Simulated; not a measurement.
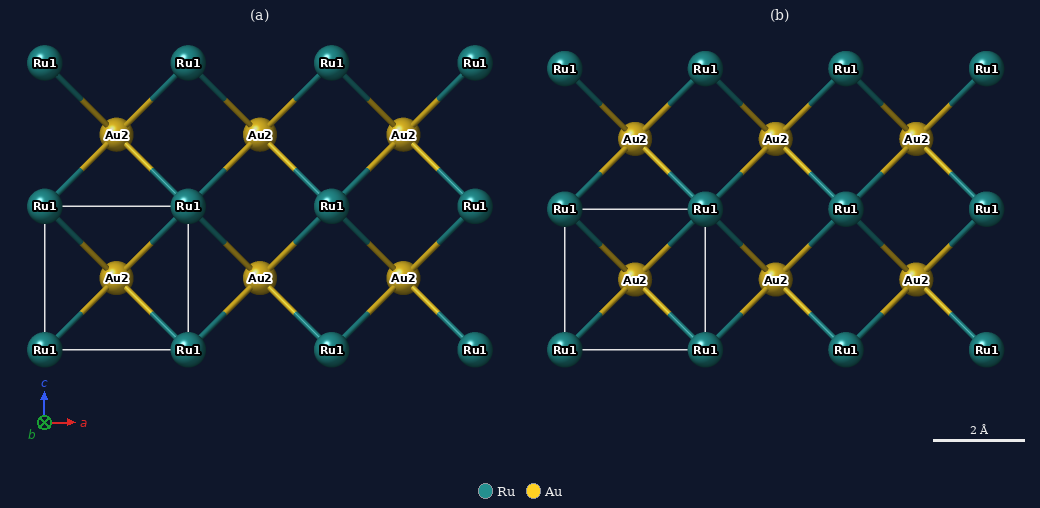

The structure of solid RuAu (a generated structure, set up in Pm-3m) before (left) and after (right) a relaxation, at one scale.

A ball-and-stick model of the cell of the calculation, repeated 3 × 1 × 2 with one cell outlined, seen along the b axis.

The run lets cell and atoms move.

All numbers below come from Kohn-Sham DFT of a periodic cell, PBEsol0, built-in PAW.

The input:
```yaml
crystal:
  lattice:
    - [3.16481, 0.0, 0.0]
    - [0.0, 3.16481, 0.0]
    - [0.0, 0.0, 3.16481]
  atoms:
    - { symbol: Ru, position: [0.0, 0.0, 0.0] }
    - { symbol: Au, position: [0.5, 0.5, 0.5] }
hamiltonian:
  xc: { exchange: pbesol, correlation: pbesol, exx: { coeff: 0.25 } }
  pseudopotentials: { kind: paw }
kpoints:
  mp_grid: { grid: [4, 4, 4] }
scf:
  occupations: { method: fermi_dirac, width: 0.05 }
output:
  forces: true
  stress: true
  eigenvalues: true
relax:
  f_tol: 0.01
  max_steps: 40
  cell: { stress_tol: 0.05 }
```

### Summarise the run.

The atoms keep their places relative to the cell (all moves are under 0.005 Å). The volume changes by −5.8 %, with a = b = c 3.165 → 3.102 Å (−2.0 %). Near-neighbour distances that change, for instance: Ru1–Au2 2.741 → 2.687 Å. The space group stays Pm-3m (No. 221). Over 3 accepted moves (5 points after the start) the energy falls by 41.0 meV per atom. All forces vanish by symmetry, so only the cell relaxes. Pressure: −13.39 GPa at the start and 0.02 GPa at the end. The line search rejected the trial step at point 1 of the run, counted from 0. The SCF was repeated once at an unchanged geometry on a basis and grid sized afresh for the cell, which shifted the energy by 0.6 meV per atom at most. At step 1 the optimiser overshot: the energy rose above the start, and later steps came back. The run took 38 s on 1 × NVIDIA H100 80GB HBM3 with 2 threads of AMD EPYC 7R13 Processor (Zen 3) (shared host), peak memory 1.6 GiB.

Limits of the set-up: the k-point mesh may be coarse for a cell with partly filled bands.
